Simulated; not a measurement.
# Pt/BeO/Rh: predicting the conductance of a thicker barrier

How it was computed: unnamed code, plane waves with PAW datasets, PBE. Interfaces are relaxed in a short slab (with D3(BJ) where the barrier is layered), set between ideal electrode layers that go on as semi-infinite leads, and the zero-bias conductance G at 300 K comes from T(E) on a typed mesh. The error is the largest of the program's estimates from energy step, mesh, the leads' potential steps and neutrality; its separate bound for narrow resonances between the energies solved isn't counted and can be far larger. The lower electrode is Pt (fcc 111), the upper Rh (fcc 111) and the barrier BeO (wurtzite 0001), on a net of side 2.807 Å; d is the distance between the electrodes' last planes.

Runs in hand:

| planes in the barrier | d (Å) | G (S/m²) | error (%) | lead step (meV) |
| --- | --- | --- | --- | --- |
| 4 | 7.30 | 3.28e13 | 28 | 15 |
| 8 | 11.64 | 2.88e11 | 42 | 15 |

Q: A further run has 12 planes, d = 15.98 Å. Fit G ∝ exp(−βd) to the rows shown and predict its conductance.

A: Through two points, β = ln(3.28e13 / 2.88e11) / (11.64 − 7.30) = 4.73 / 4.34 = 1.091 Å⁻¹. From the last point shown, G = 2.88e11 × exp(−1.091 × 4.34) = 2.54e9 S/m².

**The withheld run.** The run gave 3.34e9 S/m², with an error estimate of 32 % and a lead step of 15 meV. The prediction is 0.759 times that, too low by 24 %. That lies within the runs' own error estimates, carried through the fit.

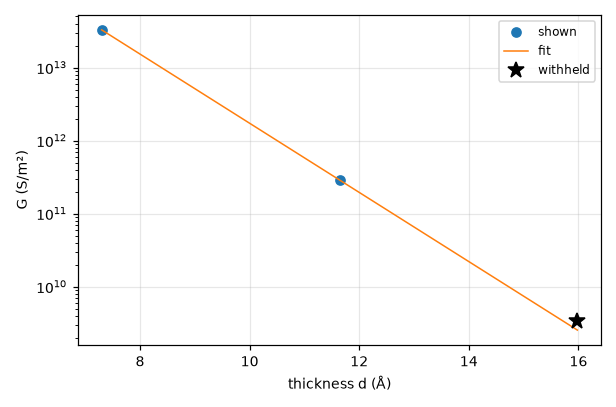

Fit and withheld run.

Caveats: The interfaces are ideal, one cell wide, strained to a common net and relaxed from one registry with their symmetry kept. PBE's gaps are too small, so true decay constants are likely larger where the Fermi level lies deep in a gap. No spin-orbit coupling, phonons, disorder or image charges enter. The rows shown are chosen by tests on error estimates (under 100 to 120 %), lead steps (under 150 meV, though the program warns over 25), intact interfaces and, for fits, a steady trend in the rows shown; the data set holds 414 series of this kind, and not all pass.

Wall times in the study that this comes from, which may hold more runs than are used here (PBE, cutoff 420 eV), all on 4 threads of Arm Neoverse V2, shared host:

| run | formula | atoms | k-mesh | wall time |
| --- | --- | --- | --- | --- |
| cell relaxation | Pt | 3 | 18×18×5 | 8 s |
| cell relaxation | Rh | 3 | 18×18×5 | 9.6 s |
| relaxation of atoms | BePtRhO | 16 | 12×12×1 | 60 s |
| SCF and transmission | BePt4Rh4O | 20 | 12×12×1 | 2.6 min |
| SCF and transmission | BePt2Rh2O | 24 | 12×12×1 | 3.7 min |
| SCF and transmission | Be3Pt4Rh4O3 | 28 | 12×12×1 | 3.2 min |
